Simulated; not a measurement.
A series of calculations on GaSiNH6Cl2

**1. Relaxation**

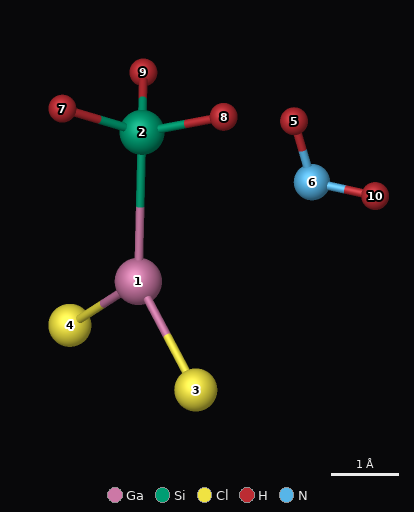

This is the input geometry for a relaxation of GaSiNH₆Cl₂. A ball-and-stick model, seen at a tilt.

The run was meant to prepare an end point of a later path (reaction) calculation, from a guessed geometry; whether the relaxed structure still is that end point isn't judged here.

Method: RKS B3LYP/def2-SVP.

Input
```yaml
crystal:
  periodic: [false, false, false]
  atoms:
    - { symbol: Ga, position_ang: [-0.867572, -1.39398, -0.456924] }
    - { symbol: Si, position_ang: [0.40232, -0.688409, 1.387056] }
    - { symbol: Cl, position_ang: [-0.013656, -2.498572, -2.12433] }
    - { symbol: Cl, position_ang: [-3.020628, -1.128357, -0.601152] }
    - { symbol: H, position_ang: [0.670545, 1.650994, -0.002274] }
    - { symbol: "N", position_ang: [0.267116, 1.573596, -0.935998] }
    - { symbol: H, position_ang: [0.430176, -1.713007, 2.473184] }
    - { symbol: H, position_ang: [1.806973, -0.423759, 0.95456] }
    - { symbol: H, position_ang: [-0.192484, 0.560554, 1.947691] }
    - { symbol: H, position_ang: [0.991607, 1.791227, -1.6212] }
    - { symbol: H, position_ang: [-0.474097, 2.269715, -1.020512] }
basis:
  gaussian: { orbitals: def2-SVP }
hamiltonian:
  xc: b3lyp
relax:
  f_tol: 0.03
  max_steps: 50
```

Launched with:
```bash
dft run input.yaml --threads 4 --pin off --max-ram 5120MiB --backend cpu --events-out ev --progress --plain --runs-dir out
```

Predict the outcome.

The largest move after the best rigid fit is that of H10, 0.90 Å. Largest moves by element: H 0.90 Å, Ga 0.89 Å, Cl 0.88 Å, N 0.46 Å, Si 0.43 Å. Near-neighbour distances that change, for instance: Ga1–N6 3.213 → 2.142 Å, Ga1–Si2 2.347 → 2.410 Å, Ga1–Cl4 2.174 → 2.215 Å, Ga1–Cl3 2.175 → 2.215 Å. New bonds form, among them: Ga1–N6 (3.21 → 2.14 Å). Bond angles that change, for instance: Si2–Ga1–Cl3 122.9° → 119.2°. The energy falls by 82.7 kJ/mol in 10 geometry steps. Largest force component: 0.54 eV/Å at the start, 0.0082 eV/Å at the end.

Step by step:

| step | E − E(0), kJ/mol | largest force component, eV/Å |
| --- | --- | --- |
| 0 | 0.00 | 0.5366 |
| 1 | -11.95 | 0.9881 |
| 2 | -30.37 | 0.8576 |
| 3 | -52.25 | 0.6989 |
| 4 | -64.87 | 1.2646 |
| 5 | -75.19 | 0.5341 |
| 6 | -79.67 | 0.1718 |
| 7 | -81.51 | 0.1638 |
| 8 | -82.13 | 0.1348 |
| 9 | -82.53 | 0.0667 |
| 10 | -82.65 | 0.0082 |

The structure at the end:

```xyz
11

Ga   -0.4784   -0.5983   -0.4155
Si    0.5147   -0.8649    1.7645
Cl    0.3710   -1.7074   -2.1341
Cl   -2.6731   -0.3508   -0.5842
H     0.5012    1.9868   -0.6199
N    -0.0218    1.3369   -1.2109
H     0.1573   -2.1892    2.3505
H     2.0047   -0.7702    1.6823
H     0.0436    0.2065    2.6958
H     0.5019    1.1857   -2.0778
H    -0.9209    1.7650   -1.4505
```

The end point in the same view:

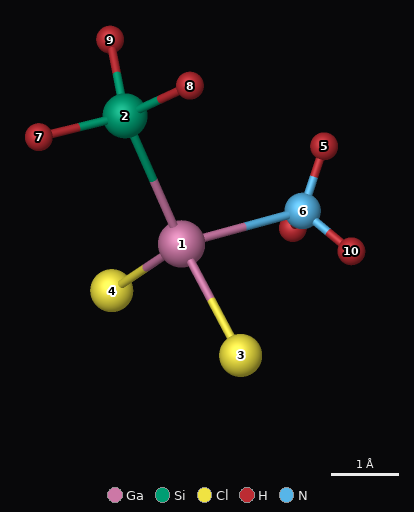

Limits of the set-up: the start holds two separate molecules, 2.4 Å apart at their closest, whose relative position is a soft coordinate and is computed without a dispersion correction.

**2. Relaxation**

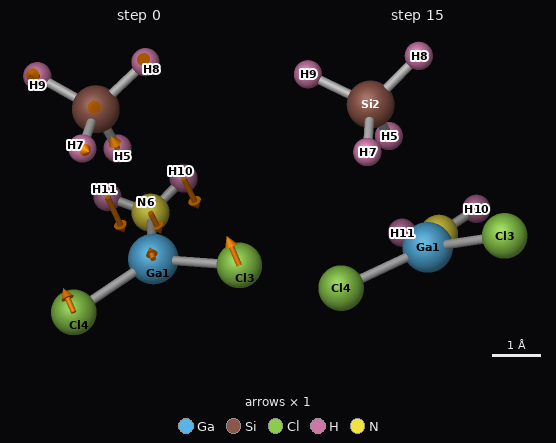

The structure of GaSiNH$_{6}$Cl$_{2}$ before (left) and after (right) a relaxation, at one scale. The orange arrows give the displacements, at their true length.

The picture is a ball-and-stick view, seen from a free direction.

The run was meant to prepare an end point of a later path (reaction) calculation, from a guessed geometry; whether the relaxed structure still is that end point isn't judged here.

Computed with RKS B3LYP/def2-SVP. (no spin polarisation; force threshold 0.03 eV/Å; at most 50 steps)

> What changed between the two?

Over 12 accepted moves (15 points after the start) the energy falls by 28.2 kJ/mol. Largest force component: 1.3 eV/Å at the start, 0.027 eV/Å at the end. The line search rejected the trial steps at points 5, 9, 13 of the run, counted from 0. The atom that moves furthest after the best rigid fit is H11 (1.09 Å). By element the largest moves are H 1.09 Å, Cl 0.69 Å, N 0.62 Å, Si 0.43 Å, Ga 0.33 Å. Some distances before and after: Ga1–N6 1.884 → 1.807 Å, Si2–H5 1.454 → 1.499 Å, Ga1–Cl3 2.148 → 2.156 Å. Bond angles that change, for instance: Ga1–N6–H10 116.3° → 121.3°, Ga1–N6–H11 116.9° → 121.2°. The run took 78 s on 4 threads of Arm Neoverse N1, on a shared host, peak memory 0.37 GiB.

Limits of the set-up: the start holds two separate molecules, 2.3 Å apart at their closest, whose relative position is a soft coordinate and is computed without a dispersion correction.

**3. Path**

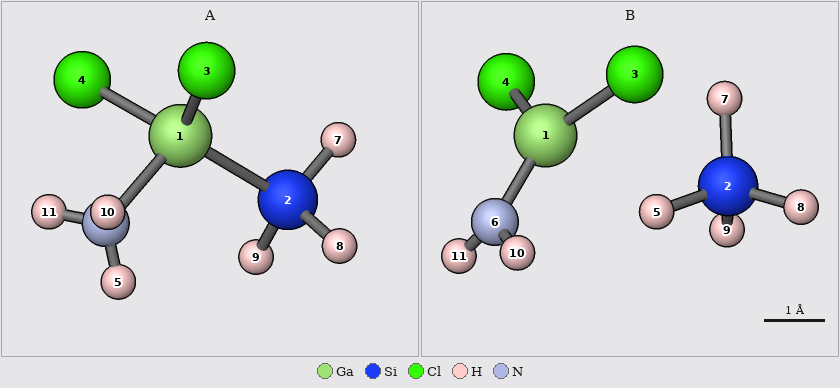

The two relaxed end points of a path for GaSiNH$_{6}$Cl$_{2}$. Style: ball-and-stick. Shown at a tilt.

Theory: RKS B3LYP/def2-SVP.

Settings: 7 movable images; climbing image; force threshold 0.03 eV/Å; iteration limit 60.

Start:
```xyz
11

Ga   -0.4754   -0.6131   -0.3970
Si    0.5441   -0.8197    1.7772
Cl    0.3693   -1.7493   -2.1003
Cl   -2.6746   -0.3959   -0.5472
H     0.4701    1.9786   -0.6686
N    -0.0512    1.3096   -1.2395
H     0.2094   -2.1350    2.3959
H     2.0319   -0.7088    1.6768
H     0.0698    0.2662    2.6900
H     0.4651    1.1458   -2.1086
H    -0.9580    1.7214   -1.4785
```

End:
```xyz
11

Ga   -0.7853   -0.2169   -1.3819
Si    0.7900   -0.5172    2.0240
Cl    0.5366   -1.8816   -1.7444
Cl   -2.6104   -0.5708   -0.2913
H     0.4816    0.2887    0.7985
N    -0.4881    1.3792   -2.1753
H     0.0323   -1.7947    1.9826
H     2.2541   -0.7838    2.0546
H     0.3895    0.2815    3.2168
H     0.4167    1.6108   -2.5721
H    -1.0167    2.2048   -1.9116
```

**What barrier does the band find between them, and by what path?**

The highest point, image 4, lies 2.37 eV above the start and 1.35 eV above the end; the end is at +1.02 eV relative to the start. Breaking: Ga1–Si2 (2.41 → 2.76 at the top → 3.76 Å), H5–N6 (1.02 → 1.47 at the top → 3.31 Å). Forming: Si2–H5 (3.72 → 1.82 at the top → 1.50 Å). The band is converged.

Energies of the converged images:

| image | path (Å) | E (eV) |
| --- | --- | --- |
| 0 | 0.00 | 0.000 |
| 1 | 0.59 | 0.036 |
| 2 | 1.19 | 0.280 |
| 3 | 1.78 | 1.028 |
| 4 | 2.37 | 2.368 |
| 5 | 2.99 | 1.497 |
| 6 | 3.61 | 1.093 |
| 7 | 4.22 | 1.028 |
| 8 | 4.84 | 1.017 |

The geometry at the top of the path:

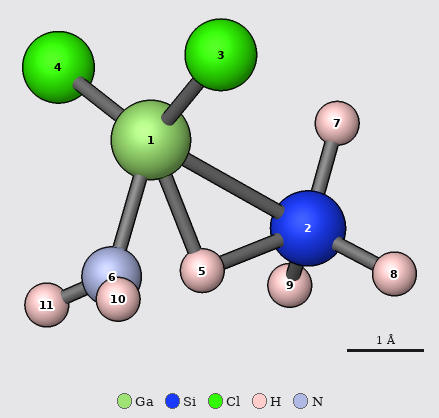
